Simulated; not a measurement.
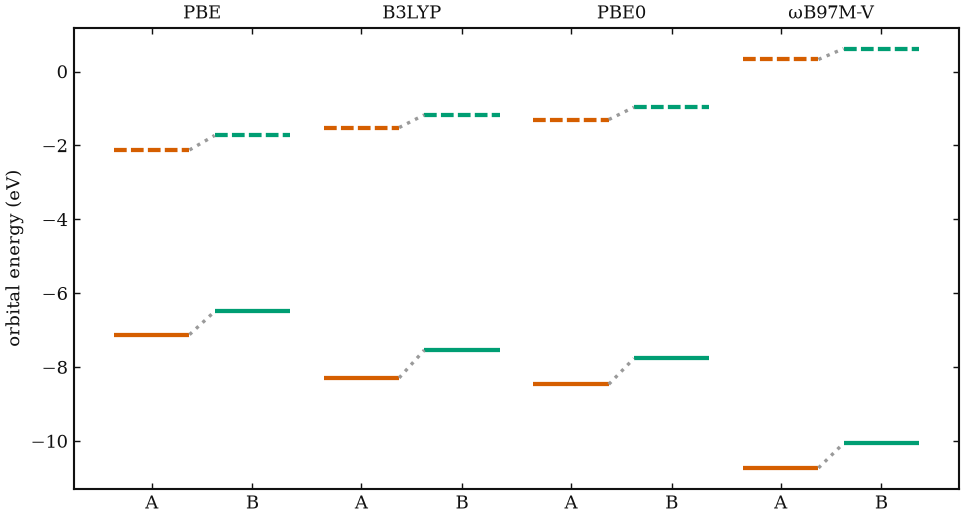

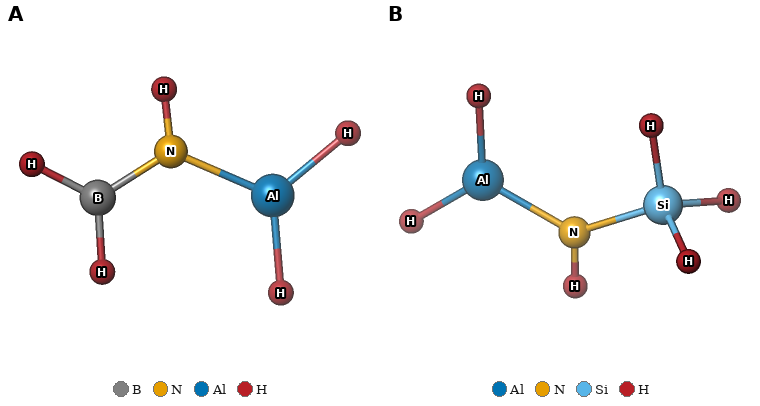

One change: A, AlBNH₅ (SMILES B[NH][AlH2]), becomes B, AlSiNH₆ (SMILES [AlH2][NH][SiH3]). BH₂ on N is replaced by SiH₃. HOMO (solid) and LUMO (dashed) computed in def2-TZVPP at PBE0-D4/def2-TZVP geometries, both minima by their frequencies, gas phase. Empty levels above zero depend strongly on the basis.

What does the change do to HOMO and LUMO?

Answer. PBE: the HOMO rises by 0.63 eV, the LUMO rises by 0.39 eV, and the separation goes from 5.00 to 4.76 eV. B3LYP: the HOMO rises by 0.75 eV, the LUMO rises by 0.34 eV, and the separation goes from 6.77 to 6.37 eV. PBE0: the HOMO rises by 0.70 eV, the LUMO rises by 0.34 eV, and the separation goes from 7.16 to 6.80 eV. ωB97M-V: the HOMO rises by 0.67 eV, the LUMO rises by 0.29 eV, and the separation goes from 11.05 to 10.68 eV.

Do the functionals agree on the effect?

Answer. They agree on the direction for both levels; the HOMO shift lies between 0.63 and 0.75 eV and the LUMO shift between 0.29 and 0.39 eV, while the separations themselves differ by up to 6.1 eV between functionals.
